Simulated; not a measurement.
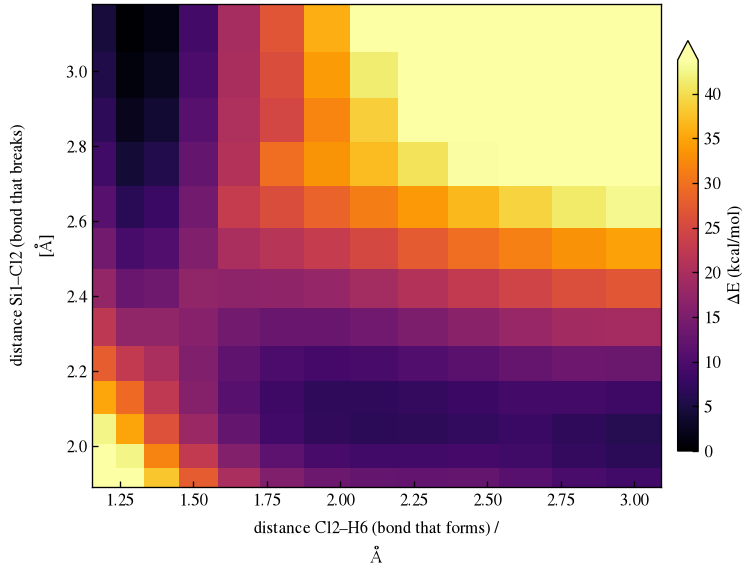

Energy landscape of the reacting system ClF3H2Si (fragments ClF₂HSi + FH where the first distance is long, F₃HSi + ClH where the second is long). The first coordinate is: distance Cl2–H6 (bond that forms); the second: distance Si1–Cl2 (bond that breaks). Relaxed at each point: all other coordinates. The grid has 13 × 13 points. Points are written as (first, second). Energies: kcal/mol, counted from the lowest grid point. Energies and slopes of some neighbouring points disagree (a jump in structure or state, or too coarse a mesh). The reference is spin-restricted, so regions where a bond is pulled apart into radicals lie too high. These are results of RKS SPW92 (LDA)/def2-SVP, not measurements.

In the figure: one coloured cell a grid point, one colour for all values above the top of the scale. 

Q: Summarise what can be read from the map.

A: The lowest grid point is at (1.278 Å, 3.117 Å). It lies in a valley that leaves the map towards separated partners. Some other grid points that lie below all their computed neighbours, which need not make them true minima: (2.115 Å, 2.045 Å) (6.5 kcal/mol higher). The energy also falls towards the edge at (2.997 Å, 2.045 Å) (6.0 kcal/mol above the lowest), where a further well may lie outside the range. The highest grid point, (2.997 Å, 3.117 Å), lies 72.0 kcal/mol above the lowest.

Grid values (kcal/mol):

```tsv
second ↓, first →	1.197	1.278	1.389	1.515	1.653	1.800	1.954	2.115	2.281	2.453	2.630	2.811	2.997
3.117	4.6	0.0	1.6	9.0	19.5	26.7	35.8	43.9	51.2	57.6	63.3	69.3	72.0
2.993	5.5	0.9	2.5	9.8	19.9	25.7	34.0	41.4	48.1	54.0	59.9	62.9	65.3
2.872	6.8	2.3	3.9	11.0	20.4	24.7	32.1	38.7	44.6	50.1	53.3	56.0	58.1
2.755	8.6	4.1	5.7	12.4	20.9	29.7	33.5	37.0	40.4	43.6	46.4	48.7	50.5
2.640	11.0	6.4	7.9	14.0	23.0	25.7	28.4	31.2	34.0	36.6	39.0	41.0	42.6
2.529	13.9	9.3	10.5	15.5	20.1	21.4	23.0	25.1	27.4	29.6	31.6	33.3	34.6
2.422	17.6	12.8	13.6	17.1	16.9	16.9	17.8	19.2	20.9	22.7	24.4	25.8	26.9
2.319	22.1	17.2	17.1	16.1	13.9	12.9	12.9	13.8	15.1	16.5	17.8	19.0	19.4
2.221	27.8	22.7	20.0	15.4	11.8	9.8	9.2	9.5	10.3	11.4	12.5	13.4	13.0
2.129	35.0	29.2	22.3	15.9	11.1	8.2	7.0	6.9	7.4	8.2	9.0	9.0	8.3
2.045	42.3	35.0	26.2	18.3	12.3	8.7	7.0	6.5	6.8	7.3	7.9	6.9	6.0
1.971	50.8	42.2	31.9	22.6	15.7	11.5	9.5	8.7	8.8	9.1	8.6	7.4	6.5
1.917	58.9	49.4	37.8	27.5	20.0	15.5	13.3	12.4	12.2	12.4	11.1	9.7	8.8
```

The input of one point:

```yaml
crystal:
  periodic: [false, false, false]
  atoms:
    - { symbol: Si, position_ang: [-0.798173, -0.264314, 0.053275] }
    - { symbol: Cl, position_ang: [2.050446, 0.67558, -0.793871] }
    - { symbol: F, position_ang: [-0.140798, -1.437896, -0.802901] }
    - { symbol: F, position_ang: [-0.969313, 1.061591, -0.815722] }
    - { symbol: H, position_ang: [-2.115146, -0.698157, 0.579379] }
    - { symbol: H, position_ang: [1.81843, 0.605111, 0.460915] }
    - { symbol: F, position_ang: [0.154558, 0.057983, 1.318727] }
basis:
  gaussian: { orbitals: def2-SVP }
hamiltonian:
  xc: lda
output:
  forces: true
relax:
  f_tol: 0.02
  max_steps: 50
  escape_saddle: false
  constraints: [{ distance: [1, 5] }, { distance: [0, 1] }]
scf:
  lower_state_search: "off"
```

The whole map (169 points run) took 43 min on 1 thread of Arm Neoverse N1, on a shared host.
